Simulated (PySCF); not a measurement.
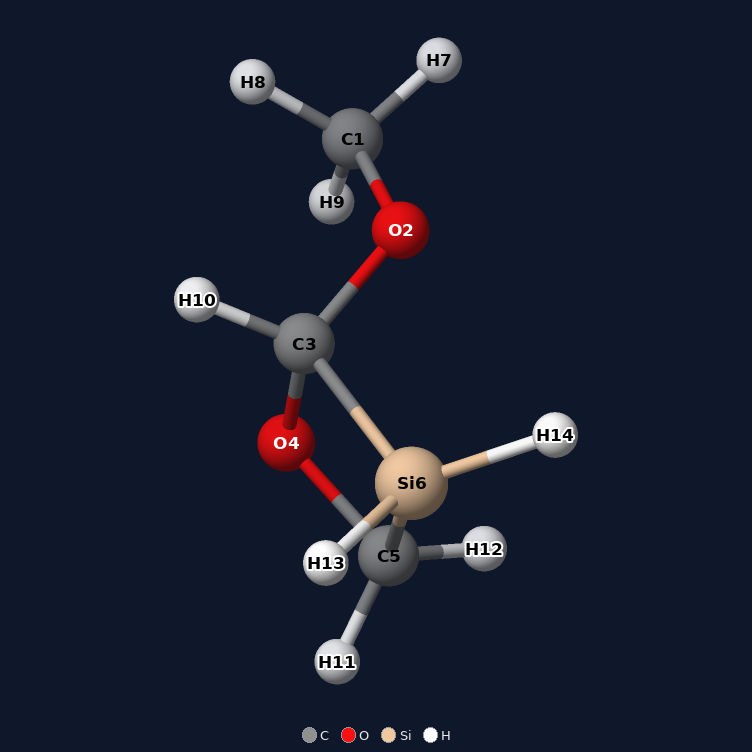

Computed geometry: GFN2-xTB optimisation. No frequency run is at hand to confirm it as a minimum. Properties computed with B3LYP/pcJ-1 indirect spin-spin coupling, non-relativistic, gas phase (PySCF 2.14.0). Isotopes: 13C, 1H, 17O, 29Si.

Give the spin–spin coupling constants of these pairs, with the number of bonds between them: C3/Si6, C5/Si6, Si6/H13, Si6/H14, O2/Si6, O4/Si6, Si6/H11, Si6/H10, C1/Si6.

```csv
pair,bonds apart,J (Hz)
"C3, Si6",1,−64.8
"C5, Si6",1,−44.3
"Si6, H13",1,−213.7
"Si6, H14",1,−237.2
"O2, Si6",2,21.2
"O4, Si6",2,5.1
"Si6, H11",2,3.6
"Si6, H10",2,−2.8
"C1, Si6",3,−7.7
```

The geometry is semi-empirical. Around Si such bond lengths and angles can be off by a tenth of an ångström or more and by several degrees, and values that hang on the shape move with them.

Time and hardware: the B3LYP/pcJ-1 indirect spin-spin coupling run behind this (14 atoms in its input) took 1.9 min (wall time) on one thread of Intel Xeon at 2.5 GHz, with a peak memory of 0.95 GiB. The host was shared, so the time is rough.
